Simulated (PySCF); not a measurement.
**Energy and gradient calculation, with input and output: SiN2H5**

- system: SiN2H5, multiplicity 2, SMILES N[SiH]N
- method: CCSD/ANO-RCC-VDZP, UHF, sfX2C (PySCF 2.14.0)

The geometry comes from this level: PBE0-D4/def2-TZVP. Figures and captions count atoms from 1; the log counts them from 0 in places.

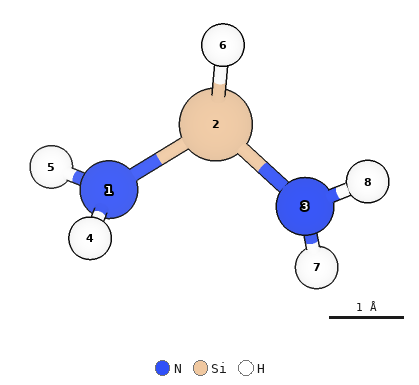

The input geometry (ball-and-stick view, seen at an oblique angle; atoms are numbered from 1 in the order of the input). Bond lengths as drawn: H–N 1.00 to 1.01 Å, H–Si 1.50 Å and N–Si 1.71 to 1.72 Å.

Input file (job.py)
```python
from pyscf import gto, cc

mol = gto.M(
    atom='''
N   -1.027000   0.622100  -0.768300
Si   0.527700   0.579900  -0.050700
N    0.789500  -1.052600   0.425100
H   -1.817900   0.144500  -0.364600
H   -1.296600   1.349400  -1.406800
H    0.716400   1.354100   1.225100
H    0.730800  -1.794000  -0.255200
H    1.468900  -1.260500   1.139500
''',
    spin=1,
    max_memory=1860,
    basis='ano-rcc-vdzp',
    verbose=3,
    charge=0,
)

mf = mol.UHF()
mf = mf.x2c()
mf.max_cycle = 100
mf.kernel()

mycc = cc.CCSD(mf, frozen=7)
mycc.kernel()
e_tot = mycc.e_tot
print('E(%s) = %.9f' % ('CCSD', e_tot))
grad = mycc.nuc_grad_method().kernel()
dip = mf.dip_moment()
pop, q = mf.mulliken_pop()
```

Machine: 1 thread of Arm Neoverse V2, 24 GiB of memory available, shared host.

Launch command:
```bash
OMP_NUM_THREADS=1 python job.py
```

Output
```
WARN: HOMO -0.0898183858255308 >= LUMO -0.0898183858255308

converged SCF energy = -401.470001041114  <S^2> = 0.75462233  2S+1 = 2.004617
E(UCCSD) = -401.9477751826936  E_corr = -0.4777741415796943
E(CCSD) = -401.947775183
--------------- UCCSD gradients ---------------
         x                y                z
0 N     0.0071183732     0.0011575242     0.0050843452
1 Si    -0.0087916666    -0.0105651545    -0.0015120533
2 N     0.0009272712     0.0076837736    -0.0035202381
3 H     0.0023792905     0.0005119983    -0.0011448049
4 H     0.0015462647    -0.0020677989     0.0016459976
5 H    -0.0003244483    -0.0000702509    -0.0006077866
6 H    -0.0006616745     0.0022031795     0.0016161078
7 H    -0.0021934101     0.0011467286    -0.0015615676
----------------------------------------------
Dipole moment(X, Y, Z, Debye): -0.32162, -0.61725, -0.29935
 ** Mulliken pop       alpha | beta **
pop of  0 N 1s        0.99961 | 0.99960
pop of  0 N 2s        0.63428 | 0.62405
pop of  0 N 3s       -0.01050 | -0.00461
pop of  0 N 2px       0.60201 | 0.59552
pop of  0 N 2py       0.69852 | 0.69788
pop of  0 N 2pz       0.71661 | 0.71876
pop of  0 N 3px      -0.00871 | -0.00474
pop of  0 N 3py      -0.00052 | -0.00069
pop of  0 N 3pz       0.00143 | 0.00320
pop of  0 N 3dxy      0.00244 | 0.00206
pop of  0 N 3dyz      0.00190 | 0.00196
pop of  0 N 3dz^2     0.00096 | 0.00023
pop of  0 N 3dxz      0.00353 | 0.00276
pop of  0 N 3dx2-y2    0.00291 | 0.00240
pop of  1 Si 1s        1.00000 | 1.00000
pop of  1 Si 2s        0.99831 | 0.99787
pop of  1 Si 3s        0.58026 | 0.35061
pop of  1 Si 4s        0.00657 | 0.00044
pop of  1 Si 2px       0.99994 | 0.99992
pop of  1 Si 2py       0.99982 | 0.99989
pop of  1 Si 2pz       0.99981 | 0.99985
pop of  1 Si 3px       0.38104 | 0.18259
pop of  1 Si 3py       0.30425 | 0.24103
pop of  1 Si 3pz       0.50063 | 0.21072
pop of  1 Si 4px       0.00794 | 0.01036
pop of  1 Si 4py       0.00928 | 0.01054
pop of  1 Si 4pz      -0.00119 | -0.00035
pop of  1 Si 3dxy      0.06010 | 0.05431
pop of  1 Si 3dyz      0.07251 | 0.05991
pop of  1 Si 3dz^2     0.04244 | 0.04212
pop of  1 Si 3dxz      0.05513 | 0.02796
pop of  1 Si 3dx2-y2    0.04847 | 0.04947
pop of  2 N 1s        0.99961 | 0.99964
pop of  2 N 2s        0.64031 | 0.63380
pop of  2 N 3s       -0.00502 | -0.00620
pop of  2 N 2px       0.78051 | 0.74353
pop of  2 N 2py       0.62050 | 0.59955
pop of  2 N 2pz       0.64719 | 0.62077
pop of  2 N 3px       0.00060 | 0.00790
pop of  2 N 3py      -0.00545 | -0.00412
pop of  2 N 3pz      -0.00769 | -0.00227
pop of  2 N 3dxy      0.00088 | 0.00088
pop of  2 N 3dyz      0.00471 | 0.00439
pop of  2 N 3dz^2     0.00063 | 0.00060
pop of  2 N 3dxz      0.00248 | 0.00275
pop of  2 N 3dx2-y2    0.00299 | 0.00299
pop of  3 H 1s        0.44573 | 0.41796
pop of  3 H 2s        0.01881 | 0.01835
pop of  3 H 2px       0.01677 | 0.01743
pop of  3 H 2py       0.01676 | 0.01655
pop of  3 H 2pz       0.01564 | 0.01581
pop of  4 H 1s        0.43368 | 0.43660
pop of  4 H 2s        0.00912 | 0.01077
pop of  4 H 2px       0.00911 | 0.00943
pop of  4 H 2py       0.02121 | 0.02098
pop of  4 H 2pz       0.01972 | 0.01981
pop of  5 H 1s        0.61415 | 0.52065
pop of  5 H 2s       -0.01124 | 0.00744
pop of  5 H 2px       0.00131 | 0.00042
pop of  5 H 2py       0.00295 | 0.00204
pop of  5 H 2pz       0.00651 | 0.00809
pop of  6 H 1s        0.42966 | 0.43712
pop of  6 H 2s        0.01509 | 0.01614
pop of  6 H 2px       0.01410 | 0.01374
pop of  6 H 2py       0.01694 | 0.01656
pop of  6 H 2pz       0.01845 | 0.01867
pop of  7 H 1s        0.42904 | 0.43485
pop of  7 H 2s        0.01474 | 0.01203
pop of  7 H 2px       0.02047 | 0.01998
pop of  7 H 2py       0.00954 | 0.00926
pop of  7 H 2pz       0.01968 | 0.01947
In total            17.00000 | 16.00000
 ** Mulliken atomic charges   ( Nelec_alpha | Nelec_beta ) **
charge of  0N =     -0.28287  (     3.64449      3.63838 )
charge of  1Si =      0.69743  (     7.06531      6.23726 )
charge of  2N =     -0.28647  (     3.68227      3.60421 )
charge of  3H =      0.00019  (     0.51371      0.48610 )
charge of  4H =      0.00958  (     0.49283      0.49759 )
charge of  5H =     -0.15232  (     0.61368      0.53864 )
charge of  6H =      0.00353  (     0.49424      0.50223 )
charge of  7H =      0.01094  (     0.49347      0.49559 )
```

Key numbers

- outcome: converged
- total energy: −401.947775 hartree
- SCF energy: −401.470001 hartree
- correlation energy: −0.477774 hartree
- basis functions: 71
- largest force: 0.711 eV/Å
- T1 diagnostic: 0.014
- ⟨S²⟩: 0.755
- wall time: 2.2 min
- peak memory: 0.84 GiB
